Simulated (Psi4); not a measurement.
# Run report: C₂HF₂N, property calculation

System: C₂HF₂N, SMILES N#CC(F)F.
Method: PBE0/def2-TZVPP, RKS, dispersion D4 (Psi4 1.11).

The geometry was optimised with PBE0/def2-TZVP.

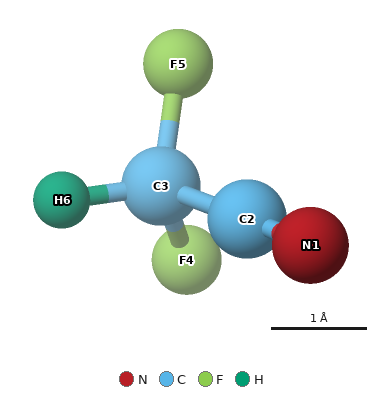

The input geometry (ball-and-stick view, seen at a tilt; atoms are numbered from 1 in the order of the input).

Results in brief

- outcome: converged
- total energy: −331.010380 hartree
- dispersion energy: −0.002614 hartree
- basis functions: 169
- HOMO: −10.70 eV
- LUMO: −0.68 eV
- dipole moment: 2.47 D
- hardware: 2 threads of Intel Xeon (Granite Rapids), 64 GiB of memory available, shared host
- wall time: 8.4 s (CPU time 23 s)
- peak memory: 1.6 GiB

Input file (job.inp)
```
memory 3300 MB

molecule mol {
  N      1.121741    -1.738542     0.635387
  C      0.526182    -0.820717     0.291056
  C     -0.235004     0.383401    -0.091834
  F     -1.427382     0.022210    -0.597606
  F      0.443485     1.066384    -1.030690
  H     -0.396418     1.032133     0.774579
  units angstrom
  symmetry c1
}

set {
  basis def2-TZVPP
  reference rks
  scf_type df
  dft_radial_points 99
  dft_spherical_points 590
}

e, wfn = energy('pbe0-d4', return_wfn=True)
oeprop(wfn, 'DIPOLE', 'MULLIKEN_CHARGES', 'LOWDIN_CHARGES', 'WIBERG_LOWDIN_INDICES')
```

Launch command:
```bash
psi4 -n 2 job.inp job.out
```

The program's output
```
Psi4 1.11 release

   => Loading Basis Set <=

    Name: DEF2-TZVPP
    Role: ORBITAL
    Keyword: BASIS

   => PBE0-D4(BJ,EEQ)ATM: Empirical Dispersion <=

        a1 =       0.400856
        a2 =       5.029288
       alp =      16.000000
        s6 =       1.000000
        s8 =       1.200655
        s9 =       1.000000
        ga =       3.000000
        gc =       2.000000
        wf =       6.000000

         ---------------------------------------------------------
                                   SCF
                              RKS Reference
                        2 Threads,   3147 MiB Core
         ---------------------------------------------------------

  ==> Geometry <==

    Molecular point group: c1
    Full point group: C1

    Geometry (in Angstrom), charge = 0, multiplicity = 1:

       Center              X                  Y                   Z               Mass
    ------------   -----------------  -----------------  -----------------  -----------------
         N            1.120313008138    -1.636331875932     0.880379997771    14.003074004430
         C            0.524754008138    -0.718506875932     0.536048997771    12.000000000000
         C           -0.236431991862     0.485611124068     0.153158997771    12.000000000000
         F           -1.428809991862     0.124420124068    -0.352613002229    18.998403162730
         F            0.442057008138     1.168594124068    -0.785697002229    18.998403162730
         H           -0.397845991862     1.134343124068     1.019571997771     1.007825032230

  Running in c1 symmetry.

  Rotational constants: A =      0.33446  B =      0.13751  C =      0.10344 [cm^-1]
  Rotational constants: A =  10026.78436  B =   4122.30888  C =   3101.10127 [MHz]
  Nuclear repulsion =  158.021173738390786

  Charge       = 0
  Multiplicity = 1
  Electrons    = 38
  Nalpha       = 19
  Nbeta        = 19

  ==> Algorithm <==

  SCF Algorithm Type is DF.
  DIIS enabled.
  MOM disabled.
  Fractional occupation disabled.
  Guess Type is SAD.
  Energy threshold   = 1.00e-06
  Density threshold  = 1.00e-06
  Integral threshold = 1.00e-12

  ==> Primary Basis <==

  Basis Set: DEF2-TZVPP
    Blend: DEF2-TZVPP
    Number of shells: 61
    Number of basis functions: 169
    Number of Cartesian functions: 195
    Spherical Harmonics?: true
    Max angular momentum: 3

  ==> DFT Potential <==

   => LibXC <=

    Version 7.1.2

   => Composite Functional: PBE0-D4BJEEQATM <=

    PBE0-d4bjeeqatm Hyb-GGA Exchange-Correlation Functional

    Deriv               =              1
    GGA                 =           TRUE
    Meta                =          FALSE

    Exchange Hybrid     =           TRUE
    MP2 Hybrid          =          FALSE

   => Exchange Functionals <=

    0.7500   Perdew, Burke & Ernzerhof

   => Exact (HF) Exchange <=

    0.2500               HF

   => Correlation Functionals <=

    1.0000   Perdew, Burke & Ernzerhof

   => LibXC Density Thresholds  <==

    XC_HYB_GGA_XC_PBEH:  1.00E-15

   => Molecular Quadrature <=

    Radial Scheme          =       TREUTLER
    Pruning Scheme         =           NONE
    Nuclear Scheme         =       TREUTLER

    Blocking Scheme        =         OCTREE
    BS radius alpha        =              1
    Pruning alpha          =              1
    Radial Points          =             99
    Spherical Points       =            590
    Total Points           =         335406
    Total Blocks           =           2451
    Max Points             =            256
    Max Functions          =            164
    Weights Tolerance      =       1.00E-15

   => Loading Basis Set <=

    Name: (DEF2-TZVPP AUX)
    Role: JKFIT
    Keyword: DF_BASIS_SCF

  ==> Integral Setup <==

  DFHelper Memory: AOs need 0.090 GiB; user supplied 1.070 GiB.
  SCF_SUBTYPE=INCORE selected. In-core MEM_DF algorithm will be used.
  Using in-core AOs.

  ==> MemDFJK: Density-Fitted J/K Matrices <==

    J tasked:                   Yes
    K tasked:                   Yes
    wK tasked:                   No
    Memory [MiB]:              1095
    Algorithm:                 Core
    Schwarz Cutoff:           1E-12
    Mask sparsity (%):       2.7100
    Fitting Condition:        1E-10

   => Auxiliary Basis Set <=

  Basis Set: (DEF2-TZVPP AUX)
    Blend: DEF2-UNIVERSAL-JKFIT
    Number of shells: 131
    Number of basis functions: 399
    Number of Cartesian functions: 477
    Spherical Harmonics?: true
    Max angular momentum: 4

  Cached 100.0% of DFT collocation blocks in 1.235 [GiB].

  Minimum eigenvalue in the overlap matrix is 1.6711404542E-04.
  Reciprocal condition number of the overlap matrix is 2.3966223291E-05.
    Using symmetric orthogonalization.

  ==> Pre-Iterations <==

  SCF Guess: Superposition of Atomic Densities via on-the-fly atomic UHF (no occupation information).

   -------------------------
    Irrep   Nso     Nmo
   -------------------------
     A        169     169
   -------------------------
    Total     169     169
   -------------------------

  ==> Iterations <==

                           Total Energy        Delta E     RMS |[F,P]|

   @DF-RKS iter SAD:  -330.41650186214116   -3.30417e+02   0.00000e+00
   @DF-RKS iter   1:  -330.86980668882563   -4.53305e-01   3.52766e-03 ADIIS/DIIS
   @DF-RKS iter   2:  -330.70976911813364    1.60038e-01   4.85352e-03 ADIIS/DIIS
   @DF-RKS iter   3:  -330.97112990479303   -2.61361e-01   1.75757e-03 ADIIS/DIIS
   @DF-RKS iter   4:  -331.01001719913313   -3.88873e-02   1.93176e-04 ADIIS/DIIS
   @DF-RKS iter   5:  -331.01026195534945   -2.44756e-04   1.10050e-04 ADIIS/DIIS
   @DF-RKS iter   6:  -331.01037575175314   -1.13796e-04   1.93753e-05 DIIS
   @DF-RKS iter   7:  -331.01037951938366   -3.76763e-06   5.44699e-06 DIIS
   @DF-RKS iter   8:  -331.01037983236785   -3.12984e-07   1.17413e-06 DIIS
   @DF-RKS iter   9:  -331.01037984900762   -1.66398e-08   1.45016e-07 DIIS
  Energy and wave function converged.

  ==> Post-Iterations <==

   Electrons on quadrature grid:
      Ntotal   =   37.9999997549 ; deviation = -2.451e-07

    Orbital Energies [Eh]
    ---------------------

    Doubly Occupied:

       1A    -24.825093     2A    -24.825071     3A    -14.425786
       4A    -10.453685     5A    -10.295248     6A     -1.340863
       7A     -1.279531     8A     -0.974671     9A     -0.810663
      10A     -0.653458    11A     -0.624317    12A     -0.617340
      13A     -0.492118    14A     -0.491896    15A     -0.467633
      16A     -0.437020    17A     -0.407042    18A     -0.396001
      19A     -0.393210

    Virtual:

      20A     -0.024884    21A     -0.019034    22A      0.045273
      23A      0.090104    24A      0.141610    25A      0.145765
      26A      0.197416    27A      0.224000    28A      0.230509
      29A      0.252838    30A      0.259383    31A      0.290654
      32A      0.321314    33A      0.346664    34A      0.414631
      35A      0.453737    36A      0.454239    37A      0.471879
      38A      0.479052    39A      0.532728    40A      0.571980
      41A      0.584737    42A      0.635188    43A      0.675155
      44A      0.679439    45A      0.687347    46A      0.750601
      47A      0.762010    48A      0.795859    49A      0.832785
      50A      0.911443    51A      0.948017    52A      0.965190
      53A      1.001533    54A      1.021521    55A      1.069068
      56A      1.076601    57A      1.172695    58A      1.239997
      59A      1.257185    60A      1.262204    61A      1.287948
      62A      1.336564    63A      1.362882    64A      1.406693
      65A      1.434278    66A      1.517759    67A      1.648108
      68A      1.656509    69A      1.795024    70A      1.888774
      71A      1.933063    72A      1.933899    73A      2.028972
      74A      2.060992    75A      2.173925    76A      2.194038
      77A      2.222044    78A      2.268375    79A      2.280446
      80A      2.309038    81A      2.348391    82A      2.432410
      83A      2.453953    84A      2.551401    85A      2.566606
      86A      2.615845    87A      2.620366    88A      2.685950
      89A      2.723578    90A      2.735367    91A      2.822726
      92A      2.844406    93A      2.886646    94A      2.922106
      95A      2.973177    96A      3.011162    97A      3.018968
      98A      3.025785    99A      3.087150   100A      3.098571
     101A      3.120671   102A      3.199683   103A      3.226892
     104A      3.238438   105A      3.339512   106A      3.379219
     107A      3.396288   108A      3.500051   109A      3.563085
     110A      3.593964   111A      3.735708   112A      3.800208
     113A      3.828300   114A      3.832161   115A      3.918177
     116A      3.940416   117A      3.952075   118A      3.961167
     119A      4.009895   120A      4.066187   121A      4.208696
     122A      4.265982   123A      4.281456   124A      4.509802
     125A      4.542980   126A      4.575242   127A      4.654800
     128A      4.686485   129A      4.759269   130A      4.843911
     131A      4.948213   132A      5.113035   133A      5.117271
     134A      5.197167   135A      5.392860   136A      5.408990
     137A      5.597647   138A      5.703042   139A      5.728191
     140A      6.059588   141A      6.834640   142A      6.843096
     143A      6.843473   144A      6.870225   145A      6.889806
     146A      6.900048   147A      6.952372   148A      7.087442
     149A      7.094587   150A      7.307045   151A      7.337808
     152A      7.380282   153A      7.391988   154A      7.531743
     155A      8.297162   156A      8.356148   157A      8.425376
     158A      8.517617   159A      8.717964   160A      8.848929
     161A      8.929653   162A      8.936045   163A      8.992721
     164A      9.008218   165A     23.062376   166A     23.408045
     167A     32.131796   168A     57.157933   169A     57.259917

    Final Occupation by Irrep:
              A
    DOCC [    19 ]
    NA   [    19 ]
    NB   [    19 ]

  @DF-RKS Final Energy:  -331.01037984900762

   => Energetics <=

    Nuclear Repulsion Energy =            158.0211737383907860
    One-Electron Energy =                -768.7231062111604842
    Two-Electron Energy =                 309.0123534210884486
    DFT Exchange-Correlation Energy =     -29.3181872917331177
    Empirical Dispersion Energy =          -0.0026135055932368
    VV10 Nonlocal Energy =                  0.0000000000000000
    Total Energy =                       -331.0103798490076201

Computation Completed

Properties will be evaluated at   0.000000,   0.000000,   0.000000 [a0]

Properties computed using the SCF density matrix

 Multipole Moments:

 ------------------------------------------------------------------------------------
     Multipole            Electronic (a.u.)      Nuclear  (a.u.)        Total (a.u.)
 ------------------------------------------------------------------------------------

 L = 1.  Multiply by 2.5417464519 to convert [e a0] to [Debye]
 Dipole X            :         -0.9553995            0.5546352           -0.4007643
 Dipole Y            :          0.9878540           -0.1516057            0.8362483
 Dipole Z            :         -1.7329041            2.0270902            0.2941861
 Magnitude           :                                                    0.9728662

 ------------------------------------------------------------------------------------

	total time  =          7 seconds =       0.12 minutes

Properties will be evaluated at   0.000000,   0.000000,   0.000000 [a0]
OEProp: No title given, name of density matrix used for the following properties is 'SCF density'

 Multipole Moments:

 ------------------------------------------------------------------------------------
     Multipole            Electronic (a.u.)      Nuclear  (a.u.)        Total (a.u.)
 ------------------------------------------------------------------------------------

 L = 1.  Multiply by 2.5417464519 to convert [e a0] to [Debye]
 Dipole X            :         -0.9553995            0.5546352           -0.4007643
 Dipole Y            :          0.9878540           -0.1516057            0.8362483
 Dipole Z            :         -1.7329041            2.0270902            0.2941861
 Magnitude           :                                                    0.9728662

 ------------------------------------------------------------------------------------
  Mulliken Charges: (a.u.)
   Center  Symbol    Alpha    Beta     Spin     Total
       1     N     3.48458  3.48458  0.00000  0.03084
       2     C     3.11816  3.11816  0.00000 -0.23632
       3     C     2.79326  2.79326  0.00000  0.41347
       4     F     4.57584  4.57584  0.00000 -0.15169
       5     F     4.57583  4.57583  0.00000 -0.15167
       6     H     0.45232  0.45232  0.00000  0.09536

   Total alpha = 19.00000, Total beta = 19.00000, Total charge = -0.00000

  Lowdin Charges: (a.u.)
   Center  Symbol    Alpha    Beta     Spin     Total
       1     N     3.44461  3.44461  0.00000  0.11079
       2     C     3.07350  3.07350  0.00000 -0.14700
       3     C     3.19982  3.19982  0.00000 -0.39964
       4     F     4.39828  4.39828  0.00000  0.20344
       5     F     4.39830  4.39830  0.00000  0.20339
       6     H     0.48549  0.48549  0.00000  0.02902

  Total alpha = 19.00000, Total beta = 19.00000, Total charge = -0.00000

  Wiberg Bond Indices using Orthogonal Lowdin Orbitals:

  Irrep: 1 Size: 6 x 6

                 1                   2                   3                   4                   5

    1     0.00000000000000     3.34466311804024     0.23437914055789     0.02125508863070     0.02132222221759
    2     3.34466311804024     0.00000000000000     1.17863317844751     0.12967168440985     0.12979382737185
    3     0.23437914055789     1.17863317844751     0.00000000000000     1.73565135514135     1.73536609204395
    4     0.02125508863070     0.12967168440985     1.73565135514135     0.00000000000000     0.08335485341305
    5     0.02132222221759     0.12979382737185     1.73536609204395     0.08335485341305     0.00000000000000
    6     0.01482032872535     0.12605887061407     0.91839821334930     0.08007831904256     0.08007858161080

                 6

    1     0.01482032872535
    2     0.12605887061407
    3     0.91839821334930
    4     0.08007831904256
    5     0.08007858161080
    6     0.00000000000000

  Atomic Valences:

 #  #
 Irrep: 1
      1:    3.636439898171773
      2:    4.908820678883519
      3:    5.802427979540000
      4:    2.050011300637512
      5:    2.049915576657253
      6:    1.219434313342081

    Psi4 run time: 0:00:07.30
```

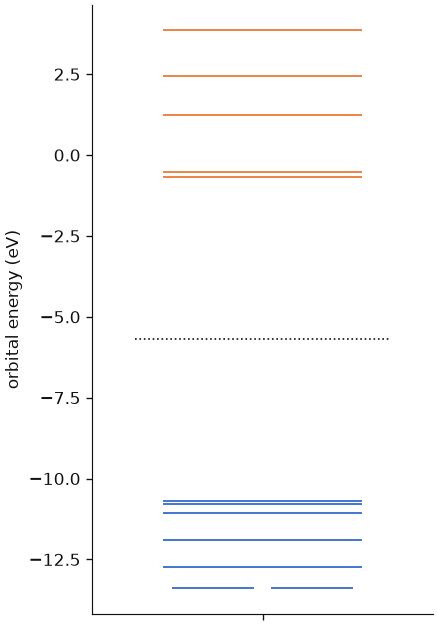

Orbital energies near the frontier; the dotted line parts filled from empty levels, and levels within 0.02 eV of each other stand side by side. Highest filled −10.70 eV, lowest empty −0.68 eV, 10.02 eV apart.

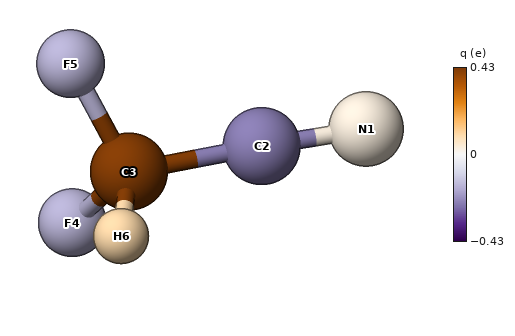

Mulliken charges, as the colour of each atom (ball-and-stick view, seen at a tilt; atoms are numbered from 1 in the order of the input). By element: N +0.03, C −0.24 to +0.41, F −0.15 and H +0.10 e.
